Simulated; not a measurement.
# KF (model cell, started as wurtzite): from the cell to its phonons, part 3 of 3

Task: relax KF (model cell, started as wurtzite), then find its harmonic phonons.

DFT r2SCAN, scalar-relativistic, plane waves, PAW; PAW set soft_1.

So far. Step 4 (Tight relaxation): The largest force component left is 0.11 meV/Å and the pressure is 0.000 GPa, within the tolerances set. The cell now holds 22.98 Å³/atom. Within 0.01 Å the structure now has space group P6_3/mmc, not the P6_3mc of the start. Step 5 (Modes at Γ): Before it was imposed, the acoustic sum rule was missed by 2.7e-4 eV/Å² and the charge sum rule by 4.2e-5 e. The relaxed cell has a = 4.486, c = 5.275 Å (conventional setting).

The structure was built from a prototype and need not be the compound's stable phase.

### 6. The dispersion

Stability and thermal properties need the whole zone. Linear response on a 3×3×2 q mesh gives force constants as far as a supercell of that size would, and the tensors from the zone-centre run are typed in so that the long-range dipole term is interpolated apart.

File input.yaml:

```yaml
crystal:
  lattice:
    - [4.4855025974, -3.1127e-06, 0.0]
    - [-2.242748603, 3.8845607544, 0.0]
    - [0.0, 0.0, 5.2753189452]
  atoms:
    - { symbol: K, position: [0.3333333333, 0.6666666667, -0.0624943822] }
    - { symbol: K, position: [0.6666666667, 0.3333333333, 0.4375056178] }
    - { symbol: F, position: [0.3333333333, 0.6666666667, 0.4374943822] }
    - { symbol: F, position: [0.6666666667, 0.3333333333, 0.9374943822] }
kpoints:
  mp_grid: { grid: [6, 6, 4] }
hamiltonian:
  xc: r2scan
  pseudopotentials: { kind: paw, paw: { folder: soft_1 } }
scf:
  occupations: { method: fixed }
output:
  eigenvalues: true
phonons:
  method: dfpt
  qmesh: [3, 3, 2]
  temperatures: { t_max: 1000, t_step: 50 }
  qpath:
    path:
      - [[0.0, 0.0, 0.0], [0.5, 0.0, 0.0], [0.33333333, 0.33333333, 0.0], [0.0, 0.0, 0.0], [0.0, 0.0, 0.5], [0.5, 0.0, 0.5], [0.33333333, 0.33333333, 0.5], [0.0, 0.0, 0.5]]
      - [[0.5, 0.0, 0.5], [0.5, 0.0, 0.0]]
      - [[0.33333333, 0.33333333, 0.5], [0.33333333, 0.33333333, 0.0]]
    npoints: 10
  non_analytic_term:
    high_frequency_dielectric_tensor: [[1.7439, 0.0, 0.0], [0.0, 1.7439, 0.0], [0.0, 0.0, 1.7777]]
    born_effective_charges:
      - { species: K, tensor: [[1.0611, 0.0, 0.0], [0.0, 1.0611, 0.0], [0.0, 0.0, 1.1506]] }
      - { species: K, tensor: [[1.0611, 0.0, 0.0], [0.0, 1.0611, 0.0], [0.0, 0.0, 1.1506]] }
      - { species: F, tensor: [[-1.0611, 0.0, 0.0], [0.0, -1.0611, 0.0], [0.0, 0.0, -1.1506]] }
      - { species: F, tensor: [[-1.0611, 0.0, 0.0], [0.0, -1.0611, 0.0], [0.0, 0.0, -1.1506]] }
    source: "zone-centre run at this cell"
```

On the command line:

```console
$ dft run input.yaml --threads 4 --pin off --max-ram 10240MiB --backend cpu --events-out ev --progress --plain --runs-dir out
```

Numbers of over 12 decimals in the logs are rounded to 6 here.

Output:

```text
[...]
Warning: phonons: the dynamical matrix that this run interpolates holds no multipole term above the dipole-dipole one, and a site of this crystal is no centre of inversion, so its interpolated transverse optical and acoustic branches and sound speeds can stay off near Gamma, and the density of states and the thermodynamics with them. What a run solves at a wave vector of phonons.qpoints, Gamma apart, where the deck admits one, is free of this, and under fd what a larger phonons.supercell samples
[...]
Crystal: 4 atoms, lattice volume = 91.918 Å³
Basis set: ecut = 500 eV, 2305 PW (Γ), exchange–correlation on 324×324×360 points (729 copies of the dense FFT grid, shifted against one another)
Bands: 20, of which v1, the nominal top of the filled ones, is band 16 counted from 1 (15 counted from 0)
Symmetry: 24 space group operations
k-points: 47 of 144 (irreducible under 2 space group operations, time reversal used)
[...]
SCF iter   1: F=—  HF=-4715.019486 eV  |F-HF|=—  |Δ(HF+E_count)|=         —  Δρ=1.51e-1  dr2=1.79e1  dr2_τ=3.87e-1  ethr=3.10e-3  ⟨swp⟩=4.2  Hψ=4188  notcnv=0  defer=63
[...]
SCF iter  11: F=-4710.145146 eV  HF=-4710.145146 eV  |F-HF|=1.82e-12  |Δ(HF+E_count)|=  1.82e-11  Δρ=2.96e-8  dr2=5.69e-13  dr2_τ=1.71e-13  ethr=1.00e-12  ⟨swp⟩=8.4  Hψ=5673  notcnv=0
SCF 1 converged in 11 iterations: F = -4710.145146 eV  dr2 = 5.69e-13
[...]
NSCF: frozen V_eff on 21 k-points
[...]
SCF converged after 11 iterations
Free energy (F): -4710.145146 eV
[...]
Internal energy: -4710.145146 eV  (E = F + TS)
E sigma→0 (E₀):  -4710.145146 eV
Fermi energy:    -0.310812 eV
[...]
--- Band table (eV; the first three rows and the last of 47) ---
  k-point 0: bands = [... 12 lower, -0.6044, -0.6044, -0.4530, -0.3108, 5.6525, 10.4321, 10.9705, 10.9705]
  k-point 1: bands = [... 12 lower, -0.6214, -0.6192, -0.6192, -0.5485, 6.1147, 8.9035, 11.0433, 11.0433]
  k-point 2: bands = [... 12 lower, -0.6370, -0.6370, -0.6370, -0.6370, 7.2774, 7.2774, 11.4236, 11.4236]
  k-point 46: bands = [... 12 lower, -0.5561, -0.5300, -0.4978, -0.4353, 7.5896, 8.7536, 10.2636, 10.8928]
[...]
ASR residual: 2.074e-4 → 0.000e0 eV/Å²; symmetrization residual: 8.359e-5 eV/Å²
  ASR residual per site (eV/Å²): 2.07e-4 2.07e-4 1.70e-4 1.70e-4
[...]
--- Phonons (arbitrary-q DFPT): 6 irreducible q on the 3×3×2 mesh ---
  q = [0.0000, 0.0000, 0.0000] (star 1, of the zone-centre solve; hermiticity 5.13e-5, symmetrization 2.03e-5): -0.00 -0.00 0.00 87.34 87.34 153.36 202.19 212.77 212.77 214.73 214.73 217.65
  q = [0.0000, 0.0000, -0.5000] (star 1, 4 solved perturbations in 162 linear systems a pass and spin channel, the states on 60 of 144 k-point pairs; hermiticity 5.00e-6, symmetrization 8.32e-9): 62.52 62.52 62.52 62.52 152.56 152.56 214.06 214.06 214.06 214.06 261.97 261.97
[...]
sum rule: each row above includes the acoustic sum rule's correction from the zone centre's row sums; it moved no ω² by more than (1.56 cm⁻¹)²
  mesh force constants: q→R imaginary residual 0.00e0; ASR residual 2.074e-4 → 0.000e0 eV/Å²; symmetrization residual 2.665e-15 eV/Å²
  interpolated dispersion: 94 rows × 12 modes
  density of states and harmonic sums: on the 18×18×12 q-mesh, interpolated from the force constants of a 3×3×2 supercell (with the dipole–dipole term of supplied tensors)
  largest difference from the sums on the solved wave vectors: F 3.10e-2 eV, S 4.54e-5 and C_V 1.42e-5 eV/K
  zero-point energy: 0.122903 eV/cell   skipped modes (ω ≤ 0): 3   left out of the sums: 6.43e-5 of the cell's modes: C_V's classical limit lies that fraction below 3 k_B per atom; for a crystal, a wire or a layer, F and S can be off by more, and a phonons.interpolated_qmesh denser along its periods is the remedy for the sampling
```

Run time: 14 min. Hardware: 4 threads of Arm Neoverse V1, shared host; peak memory 8.5 GiB; 55 min of CPU time.

Numbers from this step:

* sum-rule residual before enforcement: 2.07e-4 eV/Å²
* lowest frequency on the path: 0 cm⁻¹
* highest frequency on the path or at a solved wavevector: 321.3 cm⁻¹
* mean frequency: 165.2 cm⁻¹
* Debye temperature (second moment): 330 K
* logarithmic mean frequency: 148.8 cm⁻¹
* lowest mode on the q mesh (acoustic modes at Γ apart): 23.94 cm⁻¹
* zero-point energy per atom: 30.73 meV
* heat capacity at 300 K: 23.51 J/(mol atoms K)
* vibrational entropy at 300 K: 34.1 J/(mol atoms K)

Frequencies (cm⁻¹) solved at each irreducible wavevector; negative means imaginary. Frequencies by wavevector, by row:

```csv
q in reciprocal lattice units,star,mode 1,mode 2,mode 3,mode 4,mode 10,mode 11,mode 12
0 0 0,1,0,0,0,87.3,214.7,214.7,217.7
0 0 -0.5,1,62.5,62.5,62.5,62.5,214.1,262,262
0 0.3333 0,6,23.9,61.5,107.6,108.5,211.9,214.4,277.8
0 0.3333 -0.5,6,78.7,78.7,114.6,114.6,209.4,261.5,261.5
0.3333 0.3333 0,2,60.1,97.4,97.4,147.4,213.7,223.3,223.3
0.3333 0.3333 -0.5,2,117,117,121.7,121.7,207.8,244.2,244.2
```

Interpolated from a 3×3×2 q mesh, with the LO-TO term (at Γ the limit along the path; where Γ stands inside the path, tables give the limit on arrival). The phonon branches at the labelled points (cm⁻¹):

| point | branch 1 | branch 2 | branch 3 | branch 4 | branch 9 | branch 10 | branch 11 | branch 12 |
| --- | --- | --- | --- | --- | --- | --- | --- | --- |
| Γ | 0 | 0 | 0 | 87 | 213 | 215 | 218 | 316 |
| M | 29 | 80 | 115 | 119 | 211 | 212 | 233 | 240 |
| K | 60 | 97 | 97 | 147 | 210 | 214 | 223 | 223 |
| Γ | 0 | 0 | 0 | 87 | 213 | 215 | 218 | 316 |
| A | 62 | 62 | 62 | 62 | 214 | 214 | 262 | 262 |
| L | 85 | 85 | 123 | 123 | 207 | 207 | 251 | 251 |
| H | 117 | 117 | 122 | 122 | 208 | 208 | 244 | 244 |
| A | 62 | 62 | 62 | 62 | 214 | 214 | 262 | 262 |
| jump to L | 85 | 85 | 123 | 123 | 207 | 207 | 251 | 251 |
| M | 29 | 80 | 115 | 119 | 211 | 212 | 233 | 240 |
| jump to H | 117 | 117 | 122 | 122 | 208 | 208 | 244 | 244 |
| K | 60 | 97 | 97 | 147 | 210 | 214 | 223 | 223 |

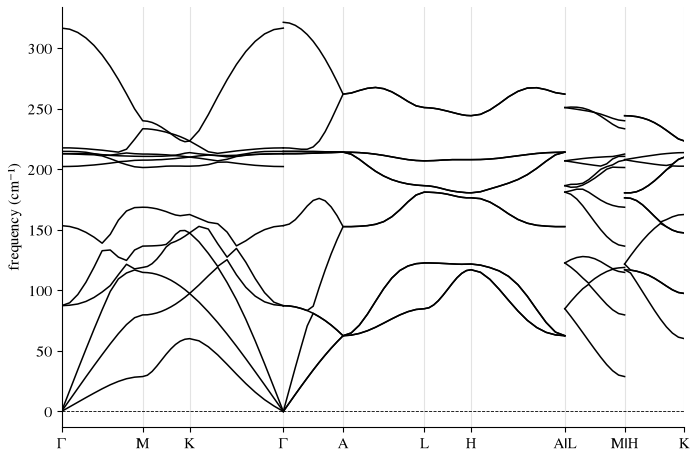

Phonon branches along the path.

The phonon density of states has structure finer than the step of the table below, so its rows give means over 25 cm⁻¹, whole bins alone (the curve runs from 2.5 to 322 cm⁻¹). Peaks (cm⁻¹: height): 117.5: 0.0740, 162.5: 0.0621, 212.5: 0.256.

Tetrahedra on a 18×18×12 mesh, mean over bins of 5 cm-1. Interpolated from a 3×3×2 q mesh. The phonon density of states by wavenumber; means over each step:

```csv
wavenumber (cm⁻¹),phonon density of states (1/cm⁻¹/cell)
25,0.00952
50,0.0227
75,0.0365
100,0.0500
125,0.0565
150,0.0358
175,0.0383
200,0.125
225,0.0498
250,0.0318
275,0.0155
300,0.00767
```

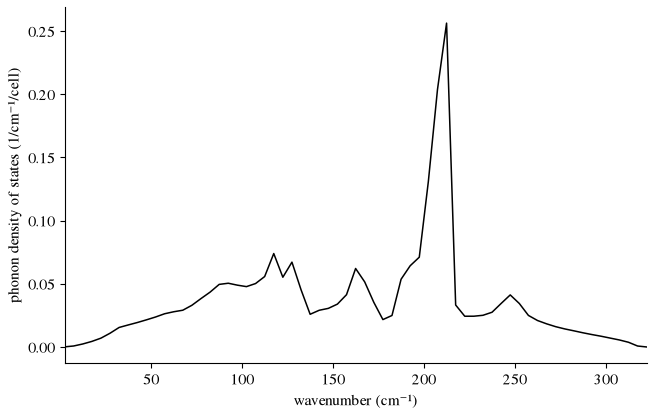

Phonon density of states, plotted against wavenumber.

The partial phonon density of states has structure finer than the step of the table below, so its rows give means over 20 cm⁻¹, whole bins alone (the curve runs from -10 to 339 cm⁻¹). Peaks (cm⁻¹: height): F 209.4: 0.180; K 119.4: 0.0542, 161.1: 0.0454, 209.4: 0.0756.

Phonopy on the run's constants, 15x15x11 mesh, Gaussian sigma 2.5 cm-1. Interpolated from a 3×3×2 q mesh. Partial phonon density of states against wavenumber; means over each step; values in 1/cm⁻¹/cell:

```csv
wavenumber (cm⁻¹),F,K
0,1.2e-4,2.5e-4
20,0.00216,0.00441
40,0.00595,0.0123
60,0.00850,0.0183
80,0.0121,0.0286
100,0.0127,0.0367
120,0.0115,0.0504
140,0.00697,0.0271
160,0.00926,0.0362
180,0.0194,0.0167
200,0.0860,0.0356
220,0.0590,0.0202
240,0.0292,0.00272
260,0.0199,0.00391
280,0.0106,0.00373
300,0.00531,0.00231
320,9.1e-4,4.3e-4
```

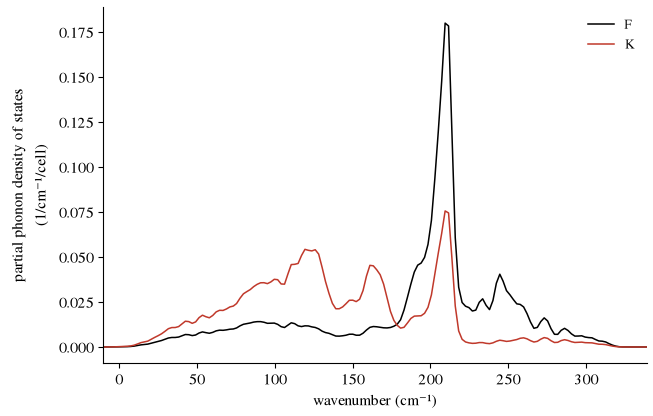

Partial phonon density of states against wavenumber.

Harmonic thermodynamic functions per atom, from the density of states. Interpolated from a 3×3×2 q mesh. Thermodynamic functions, by row:

```
T (K)  F_vib (meV/atom)  S (J/mol-atom/K)  C_V (J/mol-atom/K)
    0             30.73                 0                   0
   50             30.11             3.662               6.975
  100             26.21              11.5                15.8
  200              6.94             24.85               21.91
  300            -23.88              34.1               23.51
  400            -62.93             40.96               24.12
  500            -108.3             46.38               24.41
  600            -158.7             50.84               24.57
  700            -213.4             54.64               24.67
  800            -271.8             57.94               24.73
  900            -333.4             60.85               24.78
 1000            -397.9             63.46               24.81
```

Harmonic mean-square displacement, third of the trace. Interpolated from a 3×3×2 q mesh. Mean square displacements, by row:

| T (K) | K1 U_eq (Å²) | K2 U_eq (Å²) | F3 U_eq (Å²) | F4 U_eq (Å²) |
| --- | --- | --- | --- | --- |
| 0 | 0.00405 | 0.00405 | 0.00577 | 0.00577 |
| 100 | 0.00973 | 0.00973 | 0.01131 | 0.01131 |
| 300 | 0.02663 | 0.02663 | 0.02896 | 0.02896 |
| 600 | 0.05276 | 0.05276 | 0.05688 | 0.05688 |

Symmetry leaves 6 wavevectors to solve. The lowest mode among them, the acoustic zeros apart, lies at q = (0, 0.333, 0) and is real, 23.9 cm⁻¹.

### 7. Another isotope

An isotope changes the mass and not the force constants, so no new electronic calculation is needed; the shifts show which modes move this element.

The same force constants with the mass of K changed from 39.098 to 40.962 u (phonopy, no LO-TO term). Both lists are sorted by frequency; levels can cross, so a row need not hold one and the same mode. Modes under 3 cm⁻¹ are left out. Isotope shifts, by row, the first 40 of 45 rows:

```
            q  rank  natural mass (cm⁻¹)  changed mass (cm⁻¹)
        0 0 0     4                87.34                85.95
        0 0 0     5                87.34                85.95
        0 0 0     6                153.4                150.7
        0 0 0     7                202.2                200.7
        0 0 0     8                212.8                211.2
        0 0 0     9                212.8                211.2
        0 0 0    10                214.7                213.1
        0 0 0    11                214.7                213.1
        0 0 0    12                217.7                216.4
     0 0 -0.5     1                62.52                61.53
     0 0 -0.5     2                62.52                61.53
     0 0 -0.5     3                62.52                61.53
     0 0 -0.5     4                62.52                61.53
     0 0 -0.5     5                152.6                149.7
     0 0 -0.5     6                152.6                149.7
     0 0 -0.5     7                214.1                212.5
     0 0 -0.5     8                214.1                212.5
     0 0 -0.5     9                214.1                212.5
     0 0 -0.5    10                214.1                212.5
     0 0 -0.5    11                  262                260.8
     0 0 -0.5    12                  262                260.8
   0 0.3333 0     1                23.94                23.57
   0 0.3333 0     2                61.47                 60.5
   0 0.3333 0     3                107.6                105.9
   0 0.3333 0     4                108.5                106.6
   0 0.3333 0     5                129.4                127.2
   0 0.3333 0     6                154.3                151.1
   0 0.3333 0     7                205.6                204.1
   0 0.3333 0     8                  207                205.4
   0 0.3333 0     9                211.2                209.8
   0 0.3333 0    10                211.9                211.6
   0 0.3333 0    11                214.4                  213
   0 0.3333 0    12                277.8                276.1
0 0.3333 -0.5     1                78.66                77.41
0 0.3333 -0.5     2                78.66                77.41
0 0.3333 -0.5     3                114.6                112.2
0 0.3333 -0.5     4                114.6                112.2
0 0.3333 -0.5     5                164.4                161.4
0 0.3333 -0.5     6                164.4                161.4
0 0.3333 -0.5     7                189.9                189.1
```

A mode of this element alone would shift by -2.30 %. The highest zone-centre frequency without the field goes from 217.7 to 216.4 cm⁻¹ (-0.6 %). The product of the frequency ratios over all optical modes at Γ is 0.912; the product rule, (m/m′)^(3k/2) (M′/M)^(3/2) with k = 2 such atoms and M the mass of the cell, gives 0.912.

### 8. What came out

```json
{
  "space group after relaxation (within 0.01 Å)": "P6_3/mmc",
  "volume per atom": "23.0 Å³",
  "gap on the k-mesh": "5.96 eV",
  "highest optical mode at the zone centre (no LO-TO term)": "218 cm⁻¹",
  "top of the zone-centre spectrum with the field": "321 cm⁻¹",
  "lowest optical zone-centre mode": "87.3 cm⁻¹",
  "mean high-frequency dielectric constant": "1.76",
  "mean static dielectric constant": "4.02",
  "largest Born charge (third of the trace)": "1.09 e",
  "lowest mode on the q mesh (acoustic modes at Γ apart)": "23.9 cm⁻¹",
  "highest frequency on the path or at a solved wavevector": "321 cm⁻¹",
  "zero-point energy per atom": "30.7 meV",
  "heat capacity at 300 K": "23.5 J/(mol atoms K)",
  "vibrational entropy at 300 K": "34.1 J/(mol atoms K)",
  "Debye temperature (second moment)": "330 K",
  "imaginary modes on the 3×3×2 q mesh": "none"
}
```

In words: The structure is a minimum as far as tested: no mode is imaginary at the 6 irreducible wavevectors of the 3×3×2 mesh, and the softest away from the acoustic zeros lies at 24 cm⁻¹. Without the field, the optical modes at Γ span 87 to 218 cm⁻¹. The highest mode in this list at Γ, 217.7 cm⁻¹, is mostly motion of F (74 % of the kinetic energy). With the macroscopic field of the longitudinal modes the top of the zone-centre spectrum lies at 321 cm⁻¹, against 218 cm⁻¹ without it. Lattice motion raises the mean dielectric constant from 1.755 to 4.022. The strongest infrared line is at 215 cm⁻¹. The relaxed cell left the space group of the starting entry, even within 0.1 Å, so it may not be the phase that the entry, or a measurement on it, describes. The program warns that the interpolation holds no quadrupole term, so branches close to Γ can be off in this crystal. The starting cell was built on a prototype and not taken from a measurement, so the phase need not exist. These are harmonic frequencies at zero temperature: anharmonic shifts, linewidths and thermal expansion are left out.

[Logs are printed without paths, hosts, clocks, repeated set-up lines and the standing remarks that a program may print on its own settings, such as how far it seeks lower states.]

[Hosts, paths, dates, database ids (printed as entryN), source tags and the programs' standing remarks are cut or masked in the printed files.]
